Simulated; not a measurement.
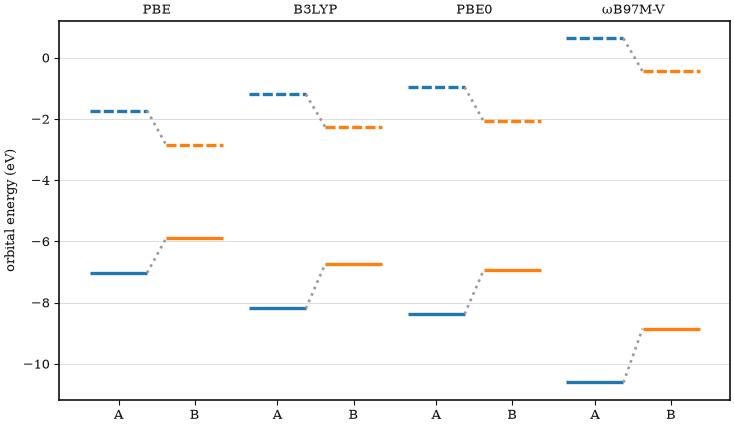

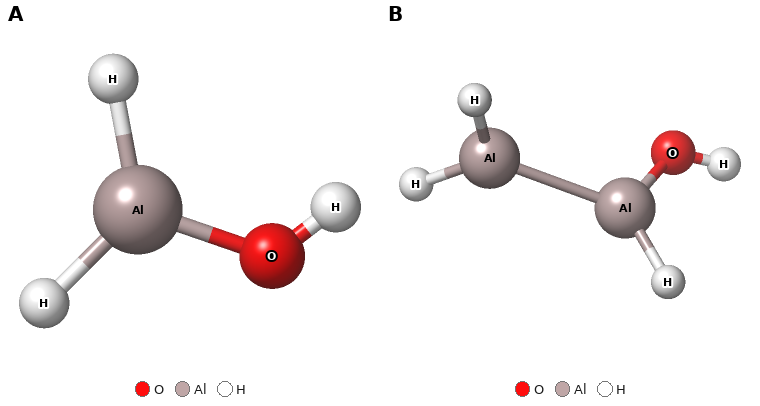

One change: A, AlH₃O (SMILES [OH][AlH2]), becomes B, Al₂H₄O (SMILES [OH][AlH][AlH2]). H on Al is replaced by AlH₂. HOMO (solid) and LUMO (dashed) computed in def2-TZVPP at PBE0-D4/def2-TZVP geometries, both minima by their frequencies, gas phase. Empty levels above zero depend strongly on the basis.

**What does the change do to HOMO and LUMO?**

PBE: the HOMO rises by 1.13 eV, the LUMO falls by 1.12 eV, and the separation goes from 5.30 to 3.05 eV. B3LYP: the HOMO rises by 1.44 eV, the LUMO falls by 1.06 eV, and the separation goes from 7.00 to 4.50 eV. PBE0: the HOMO rises by 1.44 eV, the LUMO falls by 1.12 eV, and the separation goes from 7.41 to 4.85 eV. ωB97M-V: the HOMO rises by 1.75 eV, the LUMO falls by 1.07 eV, and the separation goes from 11.24 to 8.41 eV.

**Do the functionals agree on the effect?**

They agree on the direction for both levels; the HOMO shift lies between 1.13 and 1.75 eV and the LUMO shift between −1.12 and −1.06 eV, while the separations themselves differ by up to 5.9 eV between functionals.
